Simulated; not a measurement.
BFH6N2Si (SMILES NBN[SiH2]F)

| atom | x (Å) | y (Å) | z (Å) |
| --- | --- | --- | --- |
| N | -0.7642 | 1.4692 | 1.3172 |
| B | -0.7791 | 0.0572 | 0.8441 |
| N | 0.5151 | -0.6578 | 0.5771 |
| Si | 0.6966 | -1.0475 | -1.1578 |
| F | 0.6079 | 0.3538 | -2.0845 |
| H | 0.1631 | 1.9000 | 1.3359 |
| H | -1.2888 | 2.0543 | 0.5688 |
| H | -1.7544 | -0.5104 | 0.7050 |
| H | 1.3393 | 0.0161 | 0.8252 |
| H | -0.5246 | -1.8970 | -1.5015 |
| H | 1.8544 | -1.7948 | -1.4089 |

These are results of SCF PBE, Gaussian basis, not measurements.

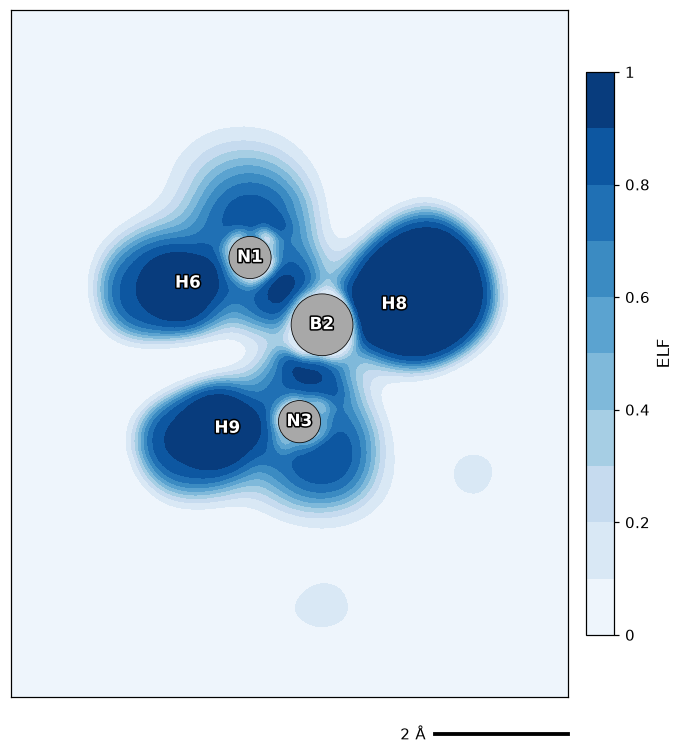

Figure 1. Electron localisation function on the plane of atoms B2, N3 and H9. Grey discs cover the atomic cores.

**Read the bonding off the picture.**

The plane passes through N, B and H nuclei.
B–N (1.49 Å): the ELF peaks at about 0.95 between the atoms (a shared but strongly polarised pair).
N–H (1.02 Å): the ELF climbs to about 1 towards the hydrogen, as it does in any bond to H; a covalent bond by its length.
B–H (1.14 Å): the ELF climbs to about 1 towards the hydrogen; an ordinary covalent bond to hydrogen.

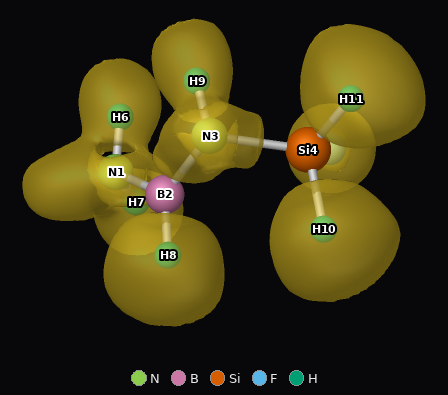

Figure 2. Isosurface of the ELF at 0.75 (yellow), seen at a tilt. Core shells and regions of very low density are left out.

**Identify the bonds, lone pairs and shells in this picture.**

The ELF exceeds this value in three regions around hydrogen nuclei, one region wrapped around F (its lone pairs, merged into a ring or cap) and two joined regions spread over several atoms (H, N), in which their bonds and any lone pairs are merged.


 Si–F (1.68 Å): the ELF peaks at about 0.85 in the valence shell of F, 0.6 Å from its nucleus, and is about 0.55 at the midpoint.

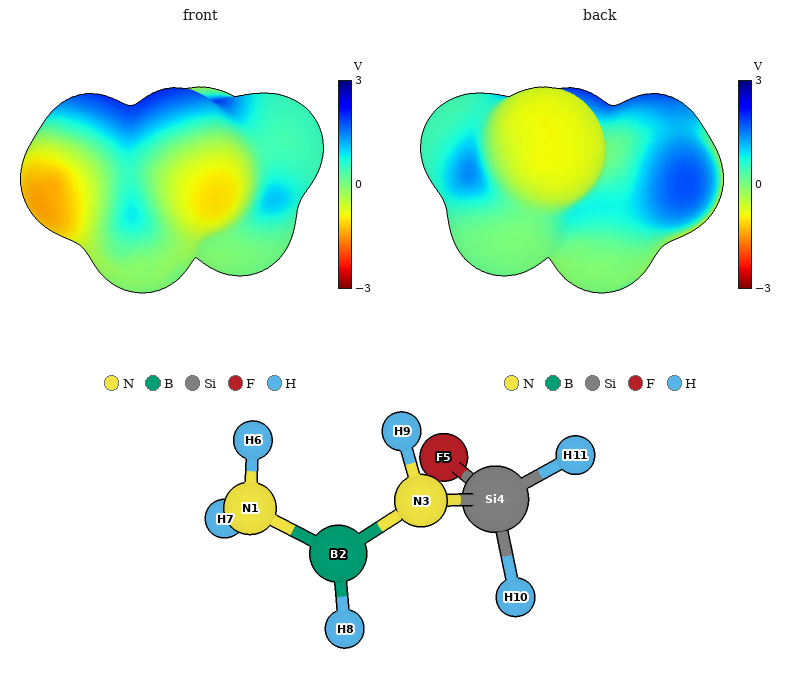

Figure 3. The electrostatic potential painted on the density surface at 0.002 e/bohr³, seen from the front and from behind; red is negative and blue positive. The bare structure is drawn below in the same view.

**Which sites attract a positive test charge, and which a negative one?**

A positive charge is drawn to the negative regions and a negative charge to the positive ones. The most negative region (about −1.4 V, or −32 kcal/mol for a unit charge) lies over N1, the most positive (about +2.0 V, or +46 kcal/mol for a unit charge) over H6 and H9. N1 is a likely acceptor of a hydrogen bond.

The run behind this (11 atoms in its input) took 5.2 s of wall time on one thread of Arm Neoverse V1. The host was shared with other jobs. The program was a development build.
